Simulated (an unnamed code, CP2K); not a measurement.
## Random packing of Ta2O5 (77 atoms) in CP2K

How do the settings of CP2K change the result for random packing of Ta2O5 (77 atoms)? A plane-wave run serves as the yardstick.

Main program and level: CP2K 2026.2; the method is named at each step.

## 1. The starting structure

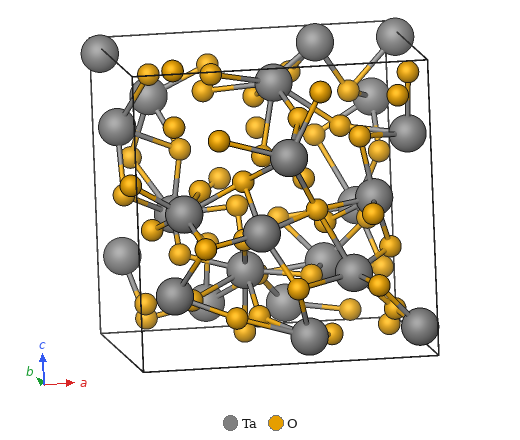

Start, viewed slightly off an axis; tantalum grey, oxygen orange. Bonds to atoms that aren't drawn are left out. Some periodic images of atoms are drawn too.

The cell holds 77 atoms: 22 Ta and 55 O. Cell: a = 10.328 Å, b = 10.328 Å, c = 10.328 Å, α = 90.0°, β = 90.0°, γ = 90.0°. 77 atoms (22 Ta, 55 O) packed at random in a cube at 7.33 g/cm³ and pushed apart as soft spheres, cations and anions kept from their own kind; a start for melting by ab initio MD, not an equilibrated structure. Then every atom was moved at random, 0.03 Å r.m.s. a Cartesian component.

The yardstick, on the same geometry:

```
method                 : Kohn-Sham DFT, PBE, PAW, plane waves (unnamed code); cutoff 420 eV, Γ point, fermi-dirac smearing of 0.05 eV; PAW set soft_2
r.m.s. force component : 2.363 eV/Å
longest force          : 9.25 eV/Å
pressure               : -27.77 GPa
SCF cycles             : 14
time                   : 17 s on 4 threads of Arm Neoverse V2, shared host
CPU time               : 62 s
```

## 2. PBE, DZVP-MOLOPT-SR, 600/50 Ry, diagonalisation

Method: Kohn-Sham DFT, PBE, GTH-PBE pseudopotentials, Gaussian and plane waves, DZVP-MOLOPT-SR-GTH, diagonalisation.

input.inp reads:

```
&GLOBAL
  PROJECT cell
  RUN_TYPE ENERGY_FORCE
  PRINT_LEVEL LOW
&END GLOBAL
&FORCE_EVAL
  METHOD QS
  STRESS_TENSOR ANALYTICAL
  &DFT
    BASIS_SET_FILE_NAME BASIS_MOLOPT
    POTENTIAL_FILE_NAME GTH_POTENTIALS
    &MGRID
      CUTOFF 600
      REL_CUTOFF 50
      NGRIDS 5
    &END MGRID
    &QS
      EPS_DEFAULT 1.0E-12
    &END QS
    &SCF
      SCF_GUESS ATOMIC
      EPS_SCF 1.0E-06
      MAX_SCF 200
      ADDED_MOS 14
      &DIAGONALIZATION
        ALGORITHM STANDARD
      &END DIAGONALIZATION
      &SMEAR ON
        METHOD FERMI_DIRAC
        ELECTRONIC_TEMPERATURE [K] 580
      &END SMEAR
      &MIXING
        METHOD BROYDEN_MIXING
        ALPHA 0.3
        NBROYDEN 8
      &END MIXING
      &PRINT
        &RESTART OFF
        &END RESTART
      &END PRINT
    &END SCF
    &XC
      &XC_FUNCTIONAL PBE
      &END XC_FUNCTIONAL
    &END XC
    &PRINT
      &MULLIKEN ON
      &END MULLIKEN
      &HIRSHFELD ON
        SHAPE_FUNCTION DENSITY
      &END HIRSHFELD
      &MO ON
        EIGENVALUES T
        OCCUPATION_NUMBERS T
        MO_INDEX_RANGE 297 320
        &EACH
          QS_SCF 0
        &END EACH
        ADD_LAST NUMERIC
      &END MO
    &END PRINT
  &END DFT
  &SUBSYS
    &CELL
      A 10.32790 0.00000 0.00000
      B 0.00000 10.32790 0.00000
      C 0.00000 0.00000 10.32790
    &END CELL
    &COORD
      Ta 2.34526 7.90983 4.35435
      Ta 9.68798 9.78620 7.79250
      Ta 8.71127 3.08298 5.21166
      Ta 3.66661 10.00484 0.90751
      Ta 6.35300 9.46046 0.82427
      Ta 0.78523 9.81140 2.72553
      Ta 5.62519 5.04156 9.13658
      Ta 1.49011 2.10689 2.29042
      Ta 10.12454 4.24373 7.21146
      Ta 9.85519 1.00997 0.89873
      Ta 7.48959 7.51551 2.46093
      Ta 0.00950 7.93358 10.08902
      Ta 8.91845 9.10126 4.13405
      Ta 7.38693 6.90854 10.20014
      Ta 7.84580 2.65572 2.67730
      Ta 5.52501 1.14764 7.02080
      Ta 1.80191 9.00097 8.36498
      Ta 1.96767 2.41714 5.08164
      Ta 6.16534 2.29486 0.59561
      Ta 0.36416 6.83862 7.64802
      Ta 4.49047 1.26847 4.42540
      Ta 4.50369 5.80428 2.55698
      O 8.39875 0.38926 2.50369
      O 2.90761 4.97898 5.50766
      O 8.93921 6.58207 4.03356
      O 3.84756 8.63980 9.39271
      O 6.19405 3.09228 8.11990
      O 7.64254 9.76648 6.58269
      O 8.23671 2.67193 7.42958
      O 2.63702 7.65752 6.63196
      O 9.45612 5.84435 0.38781
      O 9.37980 4.27028 3.30761
      O 1.50343 9.50673 0.55151
      O 2.39917 0.41714 4.10276
      O 10.12052 3.52254 9.45271
      O 1.29677 5.22241 9.64233
      O 3.26248 3.70142 9.73725
      O 1.12708 6.88272 1.41678
      O 2.25892 5.94691 3.20495
      O 8.33699 0.77459 4.95564
      O 6.64208 0.64808 9.32899
      O 1.11004 4.43005 4.31717
      O 4.67668 3.96509 1.16871
      O 3.31825 6.21802 8.82302
      O 6.74009 5.35388 2.30911
      O 1.86398 3.38466 7.99989
      O 9.36131 3.54185 1.22861
      O 6.73173 6.31778 5.56188
      O 0.43326 6.29134 5.34169
      O 5.53338 9.00004 7.04993
      O 1.61921 1.45747 10.24569
      O 3.04952 0.74660 7.80304
      O 7.23356 4.30054 0.36189
      O 7.92036 5.21352 7.48039
      O 3.61125 1.97407 1.41719
      O 8.59880 9.32103 0.47601
[... 17 atom lines left out ...]
      O 1.20465 9.81006 6.14944
      O 4.39896 6.55223 4.70756
      O 6.59602 2.31965 5.00325
      O 9.63779 8.21388 2.05845
    &END COORD
    &KIND Ta
      BASIS_SET DZVP-MOLOPT-SR-GTH-q13
      POTENTIAL GTH-PBE-q13
    &END KIND
    &KIND O
      BASIS_SET DZVP-MOLOPT-SR-GTH-q6
      POTENTIAL GTH-PBE-q6
    &END KIND
  &END SUBSYS
  &PRINT
    &FORCES ON
    &END FORCES
    &STRESS_TENSOR ON
    &END STRESS_TENSOR
  &END PRINT
&END FORCE_EVAL
```

On the command line:

```bash
OMP_NUM_THREADS=1 mpirun -np 4 cp2k.psmp -i input.inp > output.txt
```

Numbers of over 12 decimals in the logs are rounded to 6 here.

Output:

```text
CP2K| version string:                                       CP2K version 2026.2
 CP2K| Input file name                                                 input.inp
 GLOBAL| Basis set file name                                        BASIS_MOLOPT
 GLOBAL| Potential file name                                      GTH_POTENTIALS
 GLOBAL| Run type                                                   ENERGY_FORCE
 GLOBAL| Total number of message passing processes                             4
 GLOBAL| Number of threads for this process                                    1
 TOTAL NUMBERS AND MAXIMUM NUMBERS
  Total number of            - Atomic kinds:                                   2
                             - Atoms:                                         77
                             - Shell sets:                                    77
                             - Shells:                                       451
                             - Primitive Cartesian functions:                407
                             - Cartesian basis functions:                   1452
                             - Spherical basis functions:                   1287
  Maximum angular momentum of- Orbital basis functions:                        3
                             - Local part of the GTH pseudopotential:          2
                             - Non-local part of the GTH pseudopotential:      4
 SCF PARAMETERS         Density guess:                                    ATOMIC
                        max_scf:                                             200
                        eps_scf:                                        1.00E-06
                        added MOs                                        14    0
                        Mixing method:                            BROYDEN_MIXING
                                                charge density mixing in g-space
                        Smear method:                                FERMI_DIRAC
                        Electronic temperature [K]:                        580.0
                        Electronic temperature [a.u.]:                  1.84E-03
                        Accuracy threshold:                             1.00E-10
 Extrapolation method: initial_guess
 Number of electrons:                                                        616
 Number of occupied orbitals:                                                308
 Number of molecular orbitals:                                               322
 Number of orbital functions:                                               1287
 Number of independent orbital functions:                                   1287
 SCF WAVEFUNCTION OPTIMIZATION
  Step     Update method      Convergence         Total energy    Change
     1 NoMix/Diag. 0.30E+00     1.99818434     -2159.1230627507 -2.16E+03
 *** the last MO => Add more MOs for proper smearing.                   ***
     2 Broy./Diag. 0.30E+00     1.97115680     -2103.8779413448  5.52E+01
 *** the last MO => Add more MOs for proper smearing.                   ***
     3 Broy./Diag. 0.30E+00     1.86164970     -2227.4768847998 -1.24E+02
 *** the last MO => Add more MOs for proper smearing.                   ***
     4 Broy./Diag. 0.30E+00     1.46401903     -2174.6544142863  5.28E+01
[...]
*** the last MO => Add more MOs for proper smearing.                   ***
   105 Broy./Diag. 0.30E+00     0.00000106     -2159.0881295134  4.89E-07
 *** the last MO => Add more MOs for proper smearing.                   ***
   106 Broy./Diag. 0.30E+00     0.00000064     -2159.0881301576 -6.44E-07
  *** SCF run converged in   106 steps ***
  Electronic density on regular grids:       -616.0000000000        0.0000000000
  Core density on regular grids:              615.9999999996       -0.0000000004
  Total charge density on r-space grids:       -0.0000000004
  Total charge density g-space grids:          -0.0000000004
  Overlap energy of the core charge distribution:               3.49923e-08
  Self energy of the core charge distribution:              -4190.902182
  Core Hamiltonian energy:                                   1032.009276
  Hartree energy:                                            1333.976578
  Exchange-correlation energy:                               -334.148947
  Electronic entropic energy:                                  -0.022855
  Fermi energy:                                                 0.185942
  Total energy:                                             -2159.088130
  Total energy (extrapolated to T->0):                      -2159.076703
 MO| EIGENVALUES AND OCCUPATION NUMBERS
 MO|
 MO|  Index      Eigenvalue [a.u.]        Eigenvalue [eV]             Occupation
 MO|    297               0.174692               4.753605               1.995635
 MO|    298               0.175793               4.783581               1.992063
 MO|    299               0.177805               4.838319               1.976456
[...]
MO|    319               0.195444               5.318310               0.011267
 MO|    320               0.196962               5.359608               0.004947
 MO| Sum:                                                             616.000000
 MO| E(Fermi):            0.185942 a.u.          5.059744 eV
 !-----------------------------------------------------------------------------!
                     Mulliken Population Analysis
 #  Atom  Element  Kind  Atomic population                           Net charge
       1     Ta       1         11.901867                              1.098133
       2     Ta       1         12.070565                              0.929435
       3     Ta       1         12.213541                              0.786459
[...]
76     O        2          6.449439                             -0.449439
      77     O        2          6.418054                             -0.418054
 # Total charge                            616.000000                 -0.000000
 !-----------------------------------------------------------------------------!
 !-----------------------------------------------------------------------------!
                           Hirshfeld Charges
  #Atom  Element  Kind  Ref Charge     Population                    Net charge
      1       Ta     1      13.000         12.323                         0.677
      2       Ta     1      13.000         12.447                         0.553
      3       Ta     1      13.000         12.519                         0.481
[...]
76       O      2       6.000          6.232                        -0.232
     77       O      2       6.000          6.206                        -0.206
  Total Charge                                                            0.000
 !-----------------------------------------------------------------------------!
 ENERGY| Total FORCE_EVAL ( QS ) energy [hartree]          -2159.088130
 FORCES| Atomic forces [hartree/bohr]
 FORCES|   Atom     x               y               z               |f|
 FORCES|      1  7.34379509E-02 -5.94008469E-02  5.46786127E-02   1.09139104E-01
 FORCES|      2 -6.43912639E-02  2.62969906E-02 -8.87773670E-02   1.12779375E-01
 FORCES|      3 -5.63471883E-02 -4.23368456E-02  2.45926789E-03   7.05227773E-02
[...]
FORCES|     76 -2.14923724E-02 -2.06572545E-02  1.12046628E-03   2.98311864E-02
 FORCES|     77 -5.30015560E-03  3.08006189E-02  6.72488239E-02   7.41564164E-02
 FORCES| Sum    -4.26499228E-03  1.90911183E-03  2.67961784E-03
 FORCES| Total atomic force                                       5.38657766E-03
 STRESS| Analytical stress tensor [bar]
 STRESS|                        x                   y                   z
 STRESS|      x       -2.67969664087E+05  -7.43939203776E+03   3.43114284285E+04
 STRESS|      y       -7.43939203776E+03  -3.09826116185E+05   3.00627237622E+04
 STRESS|      z        3.43114284285E+04   3.00627237622E+04  -2.77487894950E+05
 STRESS| 1/3 Trace                                            -2.85094558407E+05
```

Banners, paths, timers and routine set-up lines are dropped from the logs unmarked, and long logs keep their key lines alone; longer cuts are marked.

Against the reference:

| Item | Value |
| --- | --- |
| r.m.s. force component | 2.37 eV/Å |
| r.m.s. difference of force components | 46.3 meV/Å |
| longest difference of force vectors | 153.7 meV/Å |
| force difference over r.m.s. force | 1.96 % |
| slope of forces against the reference's | 1.003 |
| correlation of force components | 0.9998 |
| pressure | -28.51 GPa |
| pressure difference | -0.7429 GPa |

Length of the force difference by element (eV/Å):

| element | atoms | mean | most |
| --- | --- | --- | --- |
| O | 55 | 0.07 | 0.15 |
| Ta | 22 | 0.083 | 0.15 |

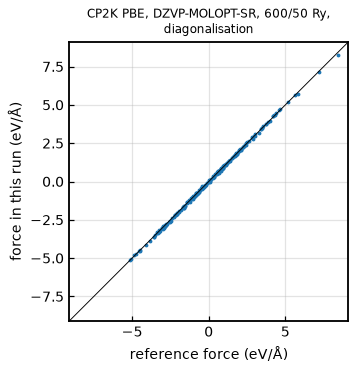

Force components against those of the reference; the line marks equality.

The surroundings of O38, which has 1 bonded neighbour where the commonest count for O is 2, nearest first, numbered as they follow in the input and with coordinates relative to it.

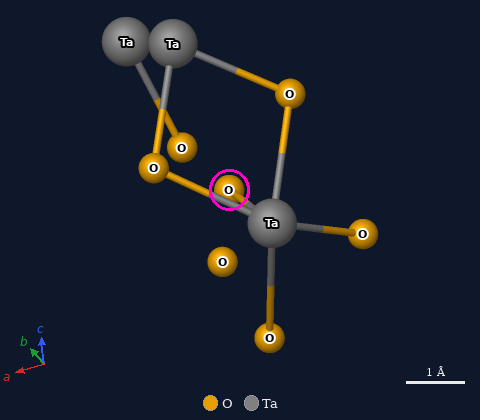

The atoms of the table, within 3.3 Å (arrows a, b, c point along x, y, z); some may hide others; the central atom is ringed.

```csv
atom,x,y,z,distance (Å),bonds,Hirshfeld charge (e),Fx,Fy,Fz (eV/Å)
O38,0.00,0.00,0.00,0.00,1,-0.19,-1.02,1.82,-2.56
Ta12,-1.12,1.05,-1.66,2.26,6,0.35,-1.07,-2.81,7.13
O39,1.13,-0.94,1.79,2.31,2,-0.19,3.12,4.36,0.62
O77,-1.82,1.33,0.64,2.34,4,-0.21,-0.27,1.58,3.46
O31,-2.00,-1.04,-1.03,2.48,2,-0.19,-2.83,4.71,-1.58
O36,0.17,-1.66,-2.10,2.68,1,-0.08,-1.39,1.37,-2.21
O33,0.38,2.62,-0.87,2.79,5,-0.25,-1.12,-2.02,0.08
O72,1.26,-2.66,0.40,2.97,2,-0.14,-0.78,-2.12,0.28
Ta6,-0.34,2.93,1.31,3.23,3,0.22,1.68,-2.63,-0.86
Ta1,1.22,1.03,2.94,3.34,6,0.68,3.78,-3.05,2.81
```

Forces lie 2.0 % from the reference's; the SCF took 106 steps.

## 3. RPBE, PBE potentials, DZVP-MOLOPT-SR, 600/50 Ry, diagonalisation

Method: Kohn-Sham DFT, RPBE, GTH-PBE pseudopotentials, Gaussian and plane waves, DZVP-MOLOPT-SR-GTH, diagonalisation.

Edit input.inp of step 2 so:

```diff
@@ -42,3 +42,7 @@
     &XC
-      &XC_FUNCTIONAL PBE
+      &XC_FUNCTIONAL
+        &GGA_X_RPBE
+        &END GGA_X_RPBE
+        &GGA_C_PBE
+        &END GGA_C_PBE
       &END XC_FUNCTIONAL
```

Output:

```text
CP2K| version string:                                       CP2K version 2026.2
 CP2K| Input file name                                                 input.inp
 GLOBAL| Basis set file name                                        BASIS_MOLOPT
 GLOBAL| Potential file name                                      GTH_POTENTIALS
[... lines left out ...]
 Number of electrons:                                                        616
[... lines left out ...]
  Step     Update method    Convergence         Total energy    Change
[... lines left out ...]
  *** SCF run converged in   110 steps ***
[... lines left out ...]
  Fermi energy:                                                 0.189622
  Total energy:                                             -2160.424932
  Total energy (extrapolated to T->0):                      -2160.413471
[... lines left out ...]
 MO| E(Fermi):            0.189622 a.u.          5.159876 eV
[... lines left out ...]
 ENERGY| Total FORCE_EVAL ( QS ) energy [hartree]          -2160.424932
[... lines left out ...]
 FORCES|      1  7.23579536E-02 -5.92349422E-02  5.40664046E-02   1.08016795E-01
 FORCES|      2 -6.37958531E-02  2.60930866E-02 -8.80287857E-02   1.11802626E-01
 FORCES|      3 -5.48427689E-02 -4.09316469E-02  2.99014840E-03   6.84986862E-02
[...]
FORCES|     76 -2.35518699E-02 -1.97517199E-02  1.30982591E-03   3.07658359E-02
 FORCES|     77 -6.13177274E-03  2.88704888E-02  6.96036748E-02   7.56027467E-02
 FORCES| Sum    -1.05244381E-02  8.93316439E-03  9.35476543E-03
 FORCES| Total atomic force                                       1.66756367E-02
 STRESS| Analytical stress tensor [bar]
 STRESS|                        x                   y                   z
 STRESS|      x       -2.38323881720E+05  -7.55990611733E+03   3.43460116728E+04
 STRESS|      y       -7.55990611733E+03  -2.78898929034E+05   2.96151549432E+04
 STRESS|      z        3.43460116728E+04   2.96151549432E+04  -2.48025890722E+05
 STRESS| 1/3 Trace                                            -2.55082900492E+05
```

Numbers from this run, and their distance from the reference:

| Item | Value |
| --- | --- |
| r.m.s. force component | 2.377 eV/Å |
| r.m.s. difference of force components | 98.72 meV/Å |
| longest difference of force vectors | 329.8 meV/Å |
| force difference over r.m.s. force | 4.178 % |
| slope of forces against the reference's | 1.005 |
| correlation of force components | 0.9991 |
| pressure | -25.51 GPa |
| pressure difference | 2.258 GPa |

Against the first run (2.0 %), the force difference from the reference is 4.2 %; the model has changed, so this is no error of the program alone.

The forces add up to 0.86 eV/Å instead of zero, usually a sign of too coarse a grid.

(Continued in part 2 of 2.)

[Also dropped from logs without a mark: logging warnings of Python, and SIESTA's first energy breakdown and zero terms.]

[Logs are printed without paths, hosts, clocks, repeated set-up lines and the standing remarks that a program may print on its own settings, such as how far it seeks lower states.]

[Hosts, paths, dates, database ids (printed as entryN), source tags and the programs' standing remarks are cut or masked in the printed files.]
